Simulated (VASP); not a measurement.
## Energy of LiSe$_{2}$ along an even scaling of the cell

System: LiSe$_{2}$ (3 atoms in the cell).
Method: Kohn-Sham DFT of a periodic cell, PBE, VASP PAW PBE potentials, recommended, no spin polarisation (VASP 6.6.1).

The 7 runs differ only in the geometry, by an even scaling of the cell at fixed fractional positions. The structure was built on a prototype by a generator; it need not be a known phase.

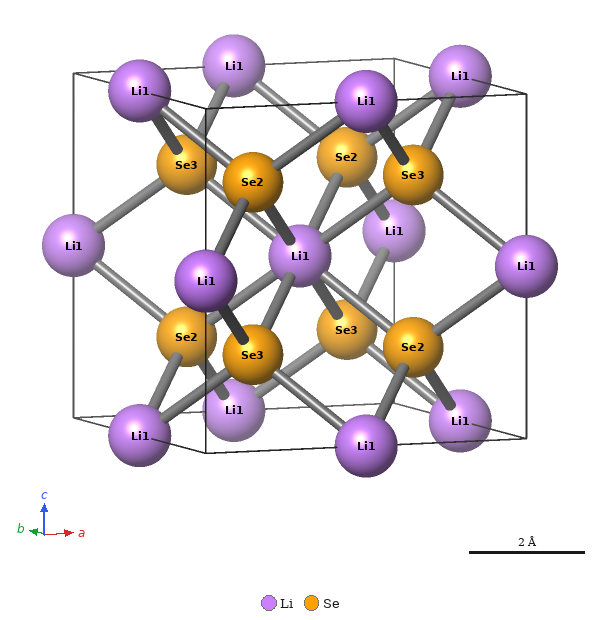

Figure 1. The structure of run 4 (ball-and-stick view of the cell 4 times as large as that of the calculation, set on its symmetry axes, seen slightly off an axis; atoms are numbered from 1 in the order of the input).

### INCAR of run 4
```
SYSTEM = LiSe2
ALGO = Normal ; EDIFF = 1E-7
ENCUT = 520 ; GGA = PE
ISIF = 2 ; ISMEAR = -1
LASPH = .True. ; LCHARG = .True.
LELF = .True. ; LREAL = .False.
LVHAR = .True. ; LWAVE = .False.
NBANDS = 14 ; NELM = 60
PREC = Accurate ; SIGMA = 0.05
```

### KPOINTS of run 4
```
k-points
0
Gamma
  8 8 8
  0 0 0
```

### POSCAR of run 4
```
LiSe2
1.0
    0.0000000000      3.0402900000      3.0402900000
    3.0402900000      0.0000000000      3.0402900000
    3.0402900000      3.0402900000      0.0000000000
Li Se
1 2
Direct
    0.5000000000      0.5000000000      0.5000000000
    0.7500000000      0.7500000000      0.7500000000
    0.2500000000      0.2500000000      0.2500000000
```

Command:
```bash
cat potpaw_PBE.64/Li_sv/POTCAR potpaw_PBE.64/Se/POTCAR > POTCAR
mpirun -np 1 vasp_std > vasp.out
```

Run 2 has the same physical settings and fractional positions; its lattice vectors (Å) are:
```
   0.000000    2.999200    2.999200
   2.999200    0.000000    2.999200
   2.999200    2.999200    0.000000
```

### Results, with one run withheld

```tsv
run	volume per atom (Å³)	free energy per atom, from the lowest run given (meV)	pressure (GPa)
1	17.611	48.31	7.63
2	17.986	?	?
3	18.360	19.91	4.53
4	18.735	10.80	3.20
5	19.110	4.64	2.01
6	19.484	1.13	0.94
7	19.859	0.00	−0.03
```

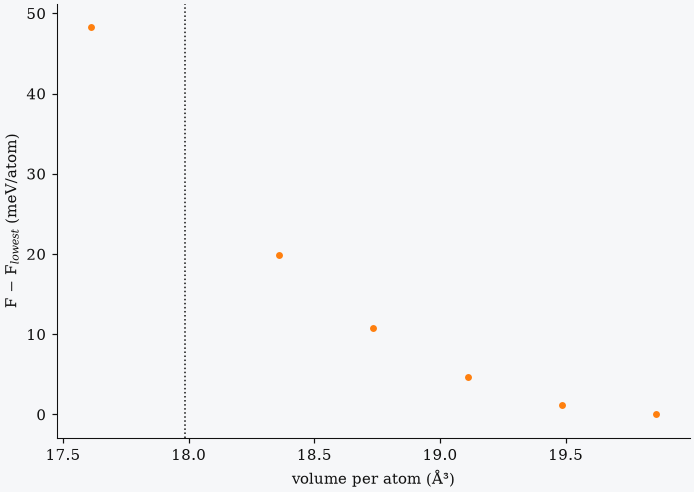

Figure 2. Free energy per atom of the runs given; the dotted line marks run 2.

Estimate the energy of run 2 from the others.

A cubic polynomial in V^(−2/3) (the Birch–Murnaghan form), fitted to the 6 runs given, misses them by under 0.01 meV per atom. With x = V^(−2/3) − 0.14126 Å⁻², it reads F = 8.8767 + 3630.8 x + 3.7511e+05 x² + 7.9087e+05 x³ (meV per atom). At run 2 it gives 32.27 meV per atom, and the run itself gives 32.29. The slope of the fit gives a pressure −dF/dV of 6.04 GPa there, and the run prints 6.00 GPa. The fit has no minimum inside this range.

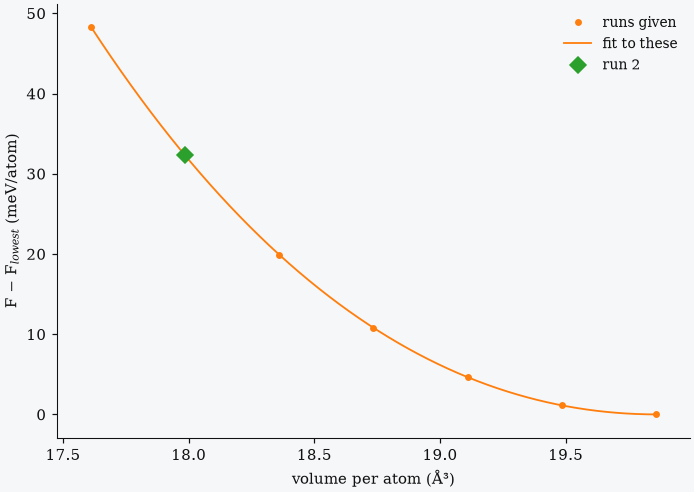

Figure 3. The fit and the withheld run.

### OSZICAR and lines of OUTCAR (run 2)
```
N       E                     dE             d eps       ncg     rms          rms(c)
DAV:   1     0.712119512682E+02    0.71212E+02   -0.63783E+03   812   0.963E+02
DAV:   2    -0.347680756566E+01   -0.74689E+02   -0.69339E+02  1076   0.187E+02
DAV:   3    -0.969149154573E+01   -0.62147E+01   -0.61605E+01  1492   0.473E+01
DAV:   4    -0.981116480118E+01   -0.11967E+00   -0.11958E+00  1004   0.688E+00
DAV:   5    -0.981246731287E+01   -0.13025E-02   -0.13025E-02  1076   0.693E-01    0.476E+00
DAV:   6    -0.978992270694E+01    0.22545E-01   -0.71199E-03  1010   0.553E-01    0.281E+00
DAV:   7    -0.978048989736E+01    0.94328E-02   -0.15704E-02   998   0.764E-01    0.103E-01
DAV:   8    -0.978115454159E+01   -0.66464E-03   -0.15979E-03   956   0.252E-01    0.191E-02
DAV:   9    -0.978115998596E+01   -0.54444E-05   -0.22374E-05  1098   0.344E-02    0.158E-02
DAV:  10    -0.978117757061E+01   -0.17585E-04   -0.30549E-05   920   0.311E-02    0.347E-03
DAV:  11    -0.978117795995E+01   -0.38933E-06   -0.51894E-07  1114   0.440E-03    0.127E-03
DAV:  12    -0.978117817180E+01   -0.21186E-06   -0.26824E-07   950   0.300E-03    0.765E-04
DAV:  13    -0.978117821159E+01   -0.39786E-07   -0.80092E-09   718   0.569E-04
   1 F= -.97811782E+01 E0= -.97745846E+01  d E =-.131872E-01
[... from OUTCAR:]
  free energy    TOTEN  =        -9.78117821 eV
  energy without entropy =       -9.76799099  energy(sigma->0) =       -9.77458460
 E-fermi :   4.5106     XC(G=0):  -9.7930     alpha+bet :-10.7311
  free  energy   TOTEN  =        -9.7811782116 eV
  energy  without entropy=       -9.7679909881  energy(sigma->0) =       -9.77458460
```

Wall time of the runs with 3 atoms in the input: PBE equation of state (6 runs), 22 to 34 s each; PBE single point, 25 s. They ran on one MPI rank of AMD EPYC 7R43 (Zen 3). The times give a sense of scale, and aren't a controlled comparison. The hosts were shared with other jobs, which can slow a run.
